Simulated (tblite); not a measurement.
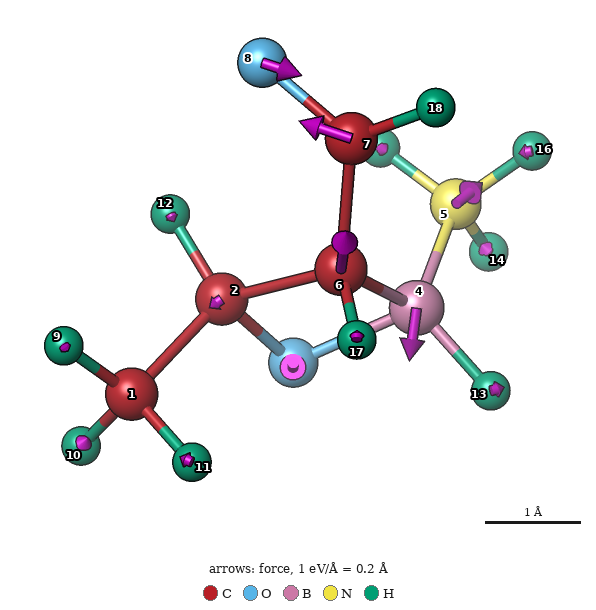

Starting geometry of C₄H₁₀BNO₂ with the computed forces as purple arrows. A ball-and-stick model, seen from a free direction.

Method: tblite, GFN2-xTB geometry optimisation, gas phase. 

Question: What follows when this structure is relaxed?

Answer: It isn't relaxed: the largest force vector, on a C atom, is 4.46 eV/Å. The final displacements have little in common with the starting forces (cosine between the two patterns 0.23). Over 95 geometry steps the energy falls by 27.5 kcal/mol. The atom that moves furthest after the best rigid fit is an O atom (1.12 Å). By element the largest moves are O 1.12 Å, H 0.85 Å, C 0.16 Å, B 0.15 Å, N 0.09 Å. Some distances before and after: B–C 1.550 → 1.698 Å, B–N 1.524 → 1.641 Å, C–C 1.492 → 1.550 Å, C–C 1.477 → 1.437 Å. Among the angles between lasting bonds that change: O–B–H 109.0° → 120.2°, N–B–C 118.5° → 107.7°, C–C–B 88.3° → 78.4°. Groups turn about C–C by about 45°, B–N by about 45°.

Timing: the GFN2-xTB geometry optimisation behind this (18 atoms in its input) took 0.32 s (wall time) on one thread of AMD EPYC 9R45, with a peak memory of 0.18 GiB. The host was shared with other jobs, which can slow a run.
